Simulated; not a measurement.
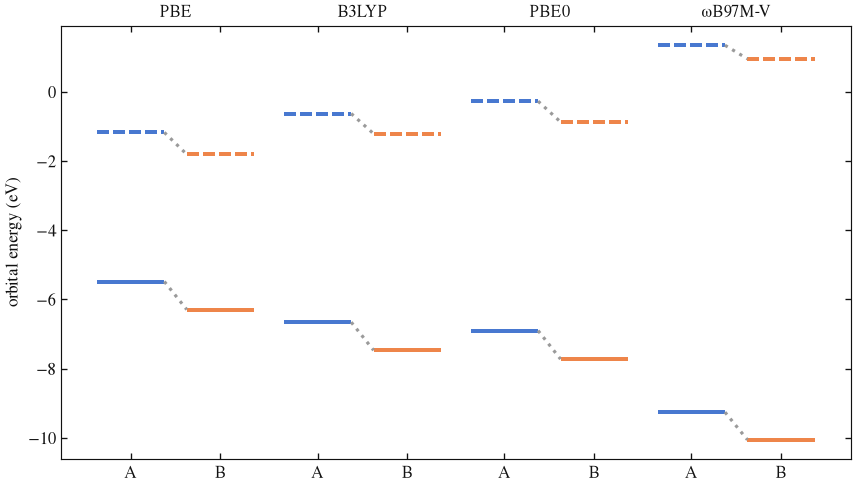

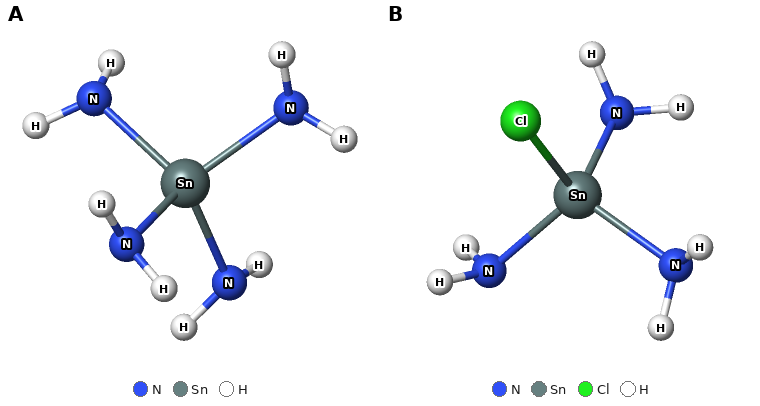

One change: A, SnN₄H₈ (SMILES [NH2][Sn]([NH2])([NH2])[NH2]), becomes B, SnN₃H₆Cl (SMILES [NH2][Sn]([NH2])([NH2])[Cl]). NH₂ on Sn is replaced by Cl. HOMO (solid) and LUMO (dashed) computed in def2-TZVPP at PBE0-D4/def2-TZVP geometries, both minima by their frequencies, gas phase. Empty levels above zero depend strongly on the basis.

What does the change do to HOMO and LUMO?

PBE: the HOMO falls by 0.81 eV, the LUMO falls by 0.63 eV, and the separation goes from 4.31 to 4.49 eV. B3LYP: the HOMO falls by 0.81 eV, the LUMO falls by 0.58 eV, and the separation goes from 6.03 to 6.26 eV. PBE0: the HOMO falls by 0.82 eV, the LUMO falls by 0.60 eV, and the separation goes from 6.63 to 6.85 eV. ωB97M-V: the HOMO falls by 0.80 eV, the LUMO falls by 0.39 eV, and the separation goes from 10.60 to 11.01 eV.

Do the functionals agree on the effect?

They agree on the direction for both levels; the HOMO shift lies between −0.82 and −0.80 eV and the LUMO shift between −0.63 and −0.39 eV, while the separations themselves differ by up to 6.5 eV between functionals.

Caveats: core potentials past krypton; spin-orbit coupling is left out, and with Sn it can shift these values.
